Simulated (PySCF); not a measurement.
Consider C3H9FO3Si2.

```xyz
18

C     2.8512    0.1561   -0.5295
C     1.6443   -0.6559   -0.0936
O     0.6420    0.2369    0.3800
C    -0.5396   -0.3704    0.7803
O    -1.1819   -1.0147   -0.3148
Si   -2.3213   -0.1675   -1.0828
F    -3.6097   -1.0974   -1.2151
O    -2.6399    1.0281   -0.0142
Si   -1.6872    1.0918    1.3092
H     2.5753    0.8257   -1.3391
H     3.6404   -0.5091   -0.8690
H     3.2168    0.7511    0.3027
H     1.2450   -1.2399   -0.9316
H     1.9136   -1.3509    0.7161
H    -0.3382   -1.1713    1.5079
H    -1.9682    0.3899   -2.3600
H    -0.9464    2.3372    1.2721
H    -2.5051    0.7664    2.4696
```

Geometry: GFN2-xTB.

Computed with PBE0/pcSseg-1, SCF density, gas phase, non-relativistic in PySCF.

### What will maps of the electron density and electron localisation function show?

C–O (1.39 Å): ρ at the midpoint is about 2.2 e/Å³, with its minimum of 1.9 e/Å³ about 0.5 Å from C; the ELF peaks at about 0.90 between the atoms: a shared but strongly polarised pair.
C–C (1.52 Å): ρ at the midpoint is about 1.7 e/Å³; the ELF peaks at about 0.95 between the atoms: a covalent bond.
C–Si (1.93 Å): the density is about 0.94 e/Å³ at the midpoint; the ELF peaks at about 1 between the atoms; a covalent bond.
C–H (1.09 Å): ρ at the midpoint is about 2 e/Å³; the ELF climbs to about 1 towards the hydrogen, as it does in any bond to H: an ordinary covalent bond to hydrogen.

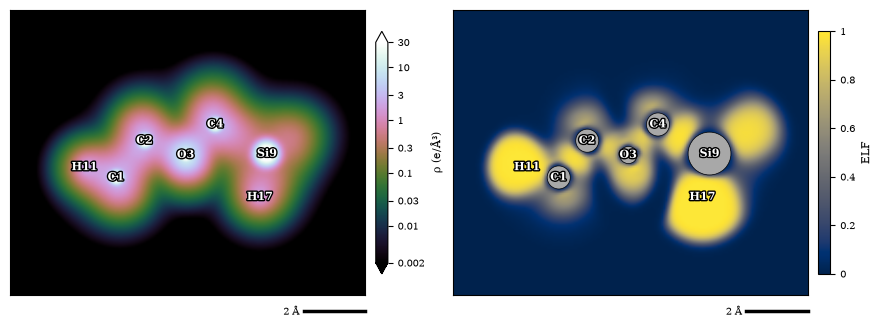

Computed electron density and electron localisation function on the plane of atoms C1, C2 and O3, in this order. Grey discs cover the atomic cores in the ELF map. 

The PBE0/pcSseg-1 NMR shielding run behind this (18 atoms in its input) took 92 s of wall time on one thread of Arm Neoverse N1, with a peak memory of 0.95 GiB. The host was shared, so the time is rough.
